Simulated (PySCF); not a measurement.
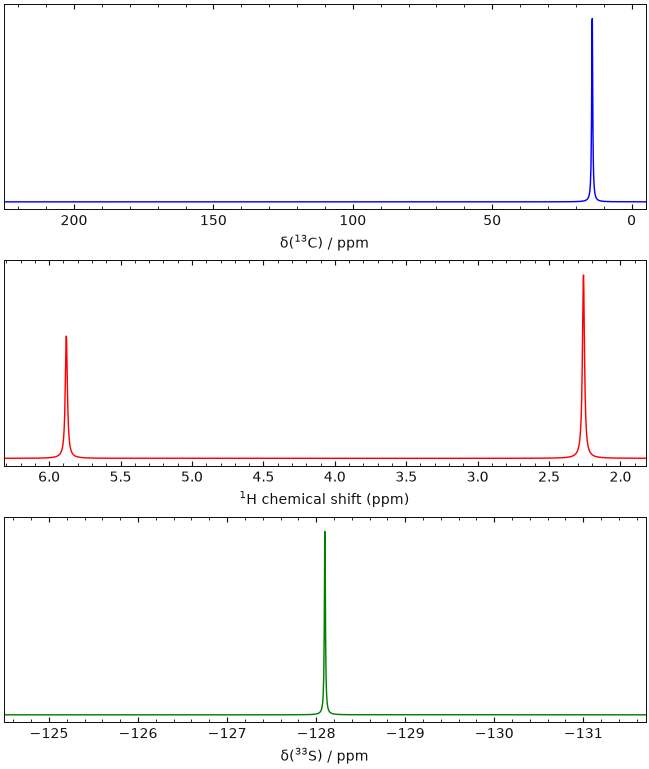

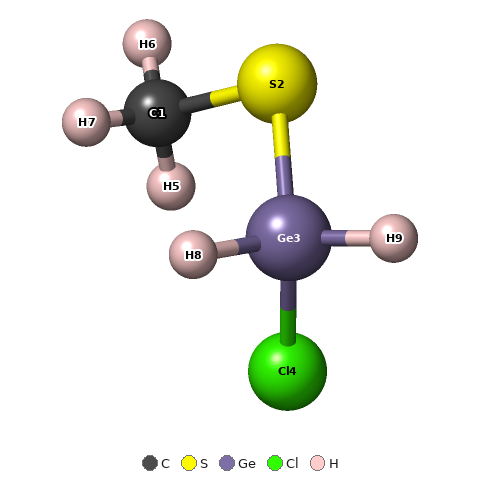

Spectrum and numbered structure of CH₅ClGeS, SMILES C[S][GeH2][Cl], singlet. GIAO shifts, PBE0/pcSseg-1 in PySCF, at a GFN2-xTB geometry (no frequency check), against TMS for ¹³C, TMS for ¹H and CS₂ for ³³S computed at the same level. Gas phase, fully decoupled, line heights follow the number of nuclei, widths are arbitrary (no quadrupolar broadening); values of one conformer, averaged over nuclei that symmetry or rotation about single bonds exchange, these motions taken as fast; other conformers aren't averaged in.

Where does the ¹³C line lie?

Answer. At 14.1 ppm (C1).

Which atoms give which ¹H line?

Answer.
| δ (ppm) | nuclei | atoms |
| --- | --- | --- |
| 5.88 | 2 | H8, H9 |
| 2.26 | 3 | H5, H6, H7 |

Where does the ³³S line lie?

Answer. At −128.1 ppm (S2).

Note: the tight-binding geometry is rougher than a DFT one and adds to the error; relativity, spin-orbit coupling included, is left out, which matters for Ge nuclei and their neighbours.

Timing: the PBE0/pcSseg-1 NMR shielding run behind this (9 atoms in its input) needed 9.7 s on one thread of Arm Neoverse V2, with a peak memory of 0.64 GiB. The host was shared with other jobs, which can slow a run.
